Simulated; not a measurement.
# Bi: candidate structures, part 4 of 4

2 trial structures of Bi are relaxed, then compared.

DFT PBE, scalar-relativistic, plane waves, PAW.

## Step 8: Second relaxation (candidate B)

input.yaml

```yaml
crystal:
  lattice:
    - [6.3814246176, 0.0, 0.0]
    - [0.0, 6.3814246176, 0.0]
    - [0.0, 0.0, 6.3814246176]
  atoms:
    - { symbol: Bi, position: [0.5, 0.5, 0.5] }
    - { symbol: Bi, position: [0.0, 0.0, 0.0] }
    - { symbol: Bi, position: [0.25, 0.0, 0.5] }
    - { symbol: Bi, position: [0.5, 0.25, 0.0] }
    - { symbol: Bi, position: [0.5, 0.75, 0.0] }
    - { symbol: Bi, position: [0.75, 0.0, 0.5] }
    - { symbol: Bi, position: [0.0, 0.5, 0.75] }
    - { symbol: Bi, position: [0.0, 0.5, 0.25] }
basis:
  ecutwfc: 420
kpoints:
  mp_grid: { grid: [6, 6, 6] }
hamiltonian:
  xc: pbe
scf:
  occupations: { method: gaussian, width: 0.1 }
output:
  forces: true
  stress: true
  eigenvalues: true
relax:
  adjacent_minimum: "off"
  f_tol: 0.01
  max_steps: 80
  cell: { stress_tol: 0.05 }
```

The log of the run:

```text
Warning: RAYON_NUM_THREADS=1 ignored (pool sized by the plan → 1); use --threads N
Engine: dft, aarch64-unknown-linux-gnu
Pseudopotentials: kind: paw
Pseudopotential: Bi, paw, valence charge 15, recommended cutoff 420 eV (normal), Bi.paw
Functional definition: PBE
  parameter kappa = 0.804
  parameter beta = 0.06672455060314922
  exchange = pbe_x(kappa = kappa, mu = beta*pi^2/3)
  correlation = pbe_c(beta = beta)
Crystal: 8 atoms, lattice volume = 259.868 Å³
Basis set: ecut = 420 eV, 5041 PW (Γ), exchange–correlation on 90×90×90 points (8 copies of the dense FFT grid, shifted against one another)
Bands: 72, of which v1, the nominal top of the filled ones, is band 60 counted from 1 (59 counted from 0)
Symmetry: 48 space group operations
Space group: Pm-3n (ITA 223), of the structure as read, at distance tolerance 6.4e-5 Å
k-points: 20 of 216
Non-local potential: Bi, projectors of the file, l = 0: 2, l = 1: 2, l = 2: 2, l = 3: 2
PAW form: soft (Blöchl's): semilocal exchange-correlation on the pseudo side does not see the compensation charge
PAW one-centre angular grid: Bi, 590 points (default); XC on 64 Gauss nodes
Initial density: superposition of atomic densities (neutral atoms: chi_scale 0, normalization atom), corrected by the library's trained network
Initial wavefunctions: pseudopotential atomic-orbital guess
Functional: x = pbe(κ = 0.804, μ = 0.2195149727645171), c = pbe(β = 0.06672455060314922)
SCF iter   1: F=—  HF=-99170.346762 eV  |F-HF|=—  |Δ(HF+E_count)|=         —  Δρ=1.43e-3  dr2=6.38e-3  ethr=1.77e-3  ⟨swp⟩=8.3  Hψ=6080  notcnv=0
preconditioner: auto → Kerker (q_TF=auto, 2.399 Å⁻¹)  [metal: Δε(μ)=0.008 eV  Ē_g=19.190 eV  σ=0.100 eV  W_gap=0.05  n_scr=56 (ndim 8)  ℏωp=25.2 eV  f_vac=0.000  D(μ)=8.04/eV (n_scr^D=56)]
SCF iter   2: F=—  HF=-99170.347804 eV  |F-HF|=—  |Δ(HF+E_count)|=   1.04e-3  Δρ=8.81e-4  dr2=2.46e-3  ethr=5.32e-6  ⟨swp⟩=2.1  Hψ=2874  notcnv=0
SCF iter   3: F=—  HF=-99170.347967 eV  |F-HF|=—  |Δ(HF+E_count)|=   1.64e-4  Δρ=1.43e-4  dr2=6.89e-5  ethr=2.05e-6  ⟨swp⟩=2.0  Hψ=1787  notcnv=0
SCF iter   4: F=—  HF=-99170.347885 eV  |F-HF|=—  |Δ(HF+E_count)|=   8.27e-5  Δρ=4.67e-5  dr2=4.22e-6  ethr=5.74e-8  ⟨swp⟩=2.6  Hψ=2376  notcnv=0
SCF iter   5: F=—  HF=-99170.347887 eV  |F-HF|=—  |Δ(HF+E_count)|=   2.63e-6  Δρ=1.11e-5  dr2=2.91e-7  ethr=3.52e-9  ⟨swp⟩=2.0  Hψ=2534  notcnv=0
SCF iter   6: F=-99170.347887 eV  HF=-99170.347887 eV  |F-HF|=2.56e-9  |Δ(HF+E_count)|=   1.80e-8  Δρ=2.63e-6  dr2=2.39e-8  ethr=8.33e-11  ⟨swp⟩=8.9  Hψ=6129  notcnv=0
SCF 1 converged in 6 iterations: F = -99170.347887 eV  dr2 = 2.39e-8
relax step   1: F+E_penalty+E_count = -99170.34788734 eV  Δ(F+E_penalty+E_count) = +0.000e0 eV  max|allowed force component| = 1.821e-17 eV/Å  Δτ_max = 0.0000 Å  P = -0.001 GPa  Ω = 259.868 Å³  (6 SCF iters, dr2 threshold 1.00e-7 eV, accepted)
Initial density: handed on by an earlier stage of this run
Initial wavefunctions: pseudopotential atomic-orbital guess (no wavefunctions were taken with the density)
iter 1 solved again at ethr=2.17e-8 eV; its pass at ethr=3.10e-3 eV (dr2=2.60e-5 eV) is discarded
SCF iter   1: F=—  HF=-99170.347972 eV  |F-HF|=—  |Δ(HF+E_count)|=         —  Δρ=2.68e-6  dr2=2.52e-8  ethr=2.17e-8  ⟨swp⟩=4.1  Hψ=10600  notcnv=0
preconditioner: auto → Kerker (q_TF=auto, 2.399 Å⁻¹)  [metal: Δε(μ)=0.015 eV  Ē_g=19.178 eV  σ=0.100 eV  W_gap=0.08  n_scr=56 (ndim 8)  ℏωp=25.2 eV  f_vac=0.000  D(μ)=7.97/eV (n_scr^D=56)]
SCF iter   2: F=—  HF=-99170.347887 eV  |F-HF|=—  |Δ(HF+E_count)|=   8.45e-5  Δρ=1.86e-6  dr2=1.26e-8  ethr=2.10e-11  ⟨swp⟩=2.9  Hψ=2803  notcnv=0
SCF iter   3: F=—  HF=-99170.347887 eV  |F-HF|=—  |Δ(HF+E_count)|=   2.65e-9  Δρ=4.33e-7  dr2=8.52e-10  ethr=1.05e-11  ⟨swp⟩=2.0  Hψ=1682  notcnv=0
SCF iter   4: F=-99170.347887 eV  HF=-99170.347887 eV  |F-HF|=1.46e-11  |Δ(HF+E_count)|=  1.46e-11  Δρ=1.25e-7  dr2=3.00e-11  ethr=1.00e-12  ⟨swp⟩=6.0  Hψ=6412  notcnv=0
SCF 2 converged in 4 iterations: F = -99170.347887 eV  dr2 = 3.00e-11
relax step   2: F+E_penalty+E_count = -99170.34788734 eV  Δ(F+E_penalty+E_count) = -2.532e-9 eV  max|allowed force component| = 4.250e-17 eV/Å  Δτ_max = 0.0000 Å  P = -0.001 GPa  Ω = 259.868 Å³  stress off target by 1.26e-3 GPa  SCF on the basis re-selected at this cell (its energy is not comparable with the rows above)  (4 SCF iters)
basis re-selected at this cell: Δ(F+E_penalty+E_count) = -2.532e-9 eV, ΔP = -0.000 GPa vs the last step (what re-selecting the basis moved, of the pressure what is left beyond the Pulay correction that the steps carried, after the strain that the cell walked since its last selection, with what the two solves' SCF thresholds leave and, on support functions, any second-order correction that the steps lacked; it is no measure of the basis error at this ecutwfc). This SCF's stress stands 1.26e-3 GPa from its target on what of the cell is left free (relax.cell.stress_tol is 5.00e-2 GPa) and its largest allowed force component is 4.25e-17 eV/Å (relax.f_tol is 1.00e-2 eV/Å): within both
SCF converged after 4 iterations
Free energy (F): -99170.347887 eV
Harris-Foulkes:  -99170.347887 eV  (|F-HF|=1.46e-11)
Internal energy: -99170.308045 eV  (E = F + TS)
E sigma→0 (E₀):  -99170.327966 eV
Entropy (-TS):   -0.039842 eV (-4.980 meV/atom)
Fermi energy:    11.136455 eV
--- Per-component energies (eV) ---
  E_band       = -735.067672
  E_kinetic    = 2412.741504
  E_local      = -11501.933942  (includes V_loc(G=0)·N_el)
  E_nonlocal   = 4479.827667
  E_hartree    = 3657.117660
  E_xc         = -1209.865744
  E_vxc        = -1153.025560  (∫ρ·V_xc dr)
  E_paw        = -85303.516700  (= ΣΔE_a)
  E_vpaw       = -2286.909354  (= ΣTr[D̂ρ^β])
  E_aug_tail   = -0.003441  (compensation charges beyond the density's cutoff)
  E_ewald      = -11704.675049
  E_smearing   = -0.039842  (= −TS)
  E_closure    = -0.000000  (closes the sum)
  Σ components = -99170.347887   (vs F -99170.347887, Δ=0.00e0)
--- Forces (eV/Å), atoms counted from 1 ---
  atom   1  Bi     0.00000000    -0.00000000    -0.00000000
  atom   2  Bi     0.00000000    -0.00000000     0.00000000
  atom   3  Bi     0.00000000     0.00000000    -0.00000000
  atom   4  Bi     0.00000000     0.00000000     0.00000000
  atom   5  Bi    -0.00000000     0.00000000     0.00000000
  atom   6  Bi    -0.00000000    -0.00000000     0.00000000
  atom   7  Bi    -0.00000000     0.00000000     0.00000000
  atom   8  Bi    -0.00000000    -0.00000000     0.00000000
  max |Σ_I F_I| component: 6.71e-17 eV/Å
--- Stress (GPa, compression-positive) ---
       -0.001262       0.000000       0.000000
       -0.000000      -0.001262       0.000000
        0.000000       0.000000      -0.001262
  P = ⅓ Tr σ = -0.0013 GPa (-0.013 kbar)
--- Band table (eV; the first three rows and the last of 20) ---
  k-point 0: bands = ["-12.0646", "-12.0597", "-12.0597", "-11.9807", "-11.9807", "-11.9532", "-11.9532", "-11.9532", "-11.9469", "-11.9469", "-11.9469", "-11.9451", "-11.9451", "-11.9451", "-11.9450", "-11.9450", "-11.9121", "-11.9121", "-11.9121", "-11.8977", "-11.8757", "-11.8705", "-11.8705", "-11.8705", "-11.8605", "-11.8605", "-11.8605", "-11.8412", "-11.8412", "-11.8399", "-11.8399", "-11.8002", "-11.8002", "-11.8002", "-11.8001", "-11.8001", "-11.8001", "-11.7133", "-11.7133", "-11.7133", "-2.2178", "-0.0808", "-0.0808", "0.2496", "1.4389", "1.4389", "1.4389", "1.5431", "6.7823", "6.7823", "6.7823", "7.0897", "7.0897", "8.6592", "8.6592", "8.6592", "8.8063", "9.8865", "9.8865", "9.8865", "11.9733", "11.9733", "11.9733", "12.4190", "12.4190", "12.4190", "13.9862", "13.9862", "13.9862", "16.4525", "16.6934", "16.6934"]
  k-point 1: bands = ["-12.0627", "-12.0596", "-12.0388", "-11.9807", "-11.9788", "-11.9696", "-11.9576", "-11.9576", "-11.9533", "-11.9490", "-11.9490", "-11.9482", "-11.9472", "-11.9409", "-11.9409", "-11.9195", "-11.9151", "-11.9056", "-11.9056", "-11.8941", "-11.8734", "-11.8706", "-11.8706", "-11.8706", "-11.8611", "-11.8560", "-11.8560", "-11.8428", "-11.8424", "-11.8421", "-11.8364", "-11.8078", "-11.8078", "-11.8022", "-11.8022", "-11.7999", "-11.7998", "-11.7366", "-11.7124", "-11.7124", "-2.1234", "-0.2842", "-0.0109", "0.2222", "1.4023", "1.4529", "1.4543", "1.4543", "6.7504", "6.7504", "6.8509", "6.9572", "7.5870", "8.3417", "8.3417", "8.7994", "9.1830", "9.9802", "10.4180", "10.4180", "11.3565", "11.3565", "11.7391", "12.6618", "12.8826", "13.2234", "13.2234", "14.0435", "14.0435", "15.5157", "16.5868", "16.5868"]
  k-point 2: bands = ["-12.0615", "-12.0598", "-11.9929", "-11.9853", "-11.9727", "-11.9668", "-11.9657", "-11.9657", "-11.9539", "-11.9532", "-11.9507", "-11.9506", "-11.9506", "-11.9344", "-11.9344", "-11.9171", "-11.9085", "-11.8892", "-11.8892", "-11.8857", "-11.8719", "-11.8695", "-11.8695", "-11.8611", "-11.8590", "-11.8475", "-11.8475", "-11.8475", "-11.8460", "-11.8451", "-11.8352", "-11.8281", "-11.8281", "-11.8070", "-11.8070", "-11.8000", "-11.7993", "-11.7992", "-11.7106", "-11.7106", "-1.8444", "-0.8307", "0.1774", "0.3252", "1.2084", "1.2357", "1.4858", "1.4858", "6.6493", "6.6493", "6.9058", "7.3280", "7.9354", "8.0822", "8.0822", "9.6918", "10.2550", "10.3214", "10.4082", "10.4082", "10.9995", "11.2255", "11.7968", "11.7968", "12.7354", "13.5086", "13.9238", "13.9238", "14.2443", "14.2443", "16.3092", "16.3092"]
  k-point 19: bands = ["-11.9813", "-11.9813", "-11.9813", "-11.9813", "-11.9708", "-11.9708", "-11.9708", "-11.9708", "-11.9708", "-11.9708", "-11.8949", "-11.8949", "-11.8949", "-11.8949", "-11.8949", "-11.8949", "-11.8710", "-11.8710", "-11.8710", "-11.8710", "-11.8710", "-11.8710", "-11.8592", "-11.8592", "-11.8570", "-11.8570", "-11.8570", "-11.8570", "-11.8570", "-11.8570", "-11.8382", "-11.8382", "-11.8382", "-11.8382", "-11.8382", "-11.8382", "-11.8363", "-11.8363", "-11.8363", "-11.8363", "0.0956", "0.0956", "0.0956", "0.0956", "0.0956", "0.0956", "0.1039", "0.1039", "8.8160", "8.8160", "8.8160", "8.8160", "8.8160", "8.8160", "9.1753", "9.1753", "11.4174", "11.4174", "11.4174", "11.4174", "11.4174", "11.4174", "11.4542", "11.4542", "11.4542", "11.4542", "11.9513", "11.9513", "11.9513", "11.9513", "11.9513", "11.9513"]
--- Relaxed structure (1 steps of the walk, 1 accepted, 1 SCFs on fresh bases) ---
  F+E_penalty+E_count = -99170.34788734 eV   max|allowed force component| = 4.250e-17 eV/Å   (the final SCF, on the basis selected at the relaxed cell)
  cell:  # Å, volume = 259.8681 Å³
    - [6.3814246176, 0.0, 0.0]
    - [0.0, 6.3814246176, 0.0]
    - [0.0, 0.0, 6.3814246176]
  atoms:
    - { symbol: Bi, position: [0.49999999999999994, 0.49999999999999994, 0.49999999999999994] }
    - { symbol: Bi, position: [0.0, 0.0, 0.0] }
    - { symbol: Bi, position: [0.24999999999999997, 0.0, 0.49999999999999994] }
    - { symbol: Bi, position: [0.49999999999999994, 0.24999999999999997, 0.0] }
    - { symbol: Bi, position: [0.49999999999999994, 0.7499999999999999, 0.0] }
    - { symbol: Bi, position: [0.7499999999999999, 0.0, 0.49999999999999994] }
    - { symbol: Bi, position: [0.0, 0.49999999999999994, 0.7499999999999999] }
    - { symbol: Bi, position: [0.0, 0.49999999999999994, 0.24999999999999997] }
```

Run time: 51 s. Hardware: 1 thread of an Arm CPU, shared host; peak memory 0.6 GiB.

Relaxation path:

```
step  energy from step 1 (eV/cell)  largest force component (eV/Å)  pressure (GPa)  volume (Å³)
   1                        0.0000                          0.0000            0.00       259.87
   2                        0.0000                          0.0000            0.00       259.87
```

Step 1 is the start. Step 2 repeats the geometry before it on a plane-wave basis chosen anew for that cell, so its energy need not be comparable with the rows above.

|  | before | after | change |
| --- | --- | --- | --- |
| a (Å) | 6.381 | 6.381 | 0.0 % |
| b (Å) | 6.381 | 6.381 | 0.0 % |
| c (Å) | 6.381 | 6.381 | 0.0 % |
| volume (Å³/atom) | 32.48 | 32.48 | 0.0 % |
| shortest distance (Å) | 3.191 | 3.191 | 0.0 % |
| space group (0.01 Å) | Pm-3n | Pm-3n | same |

The run keeps the 48 symmetry operations of the start, so it could not have lowered the symmetry.

## Step 9: Results

This closing draws on all 4 parts.

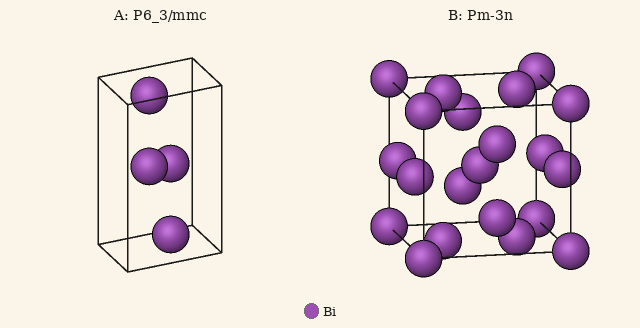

The relaxed structures, one cell each, at one scale.

| candidate | start | space group at the end | atoms | volume (Å³/atom) | energy above the lowest (meV/atom) | gap on the mesh (eV) |
| --- | --- | --- | --- | --- | --- | --- |
| A | lonsdaleite type (P6_3/mmc, No. 194) | P6_3/mmc | 4 | 46.22 | 0.0 | 0.21 |
| B | beta-tungsten (A15) type (Pm-3n, No. 223) | Pm-3n | 8 | 32.48 | 183.4 | 0.00 |

The lowest is A, in P6_3/mmc; B follows 183 meV/atom higher. The ranking holds among these candidates alone. These runs have no spin-orbit coupling; with Bi it would split and shift bands.
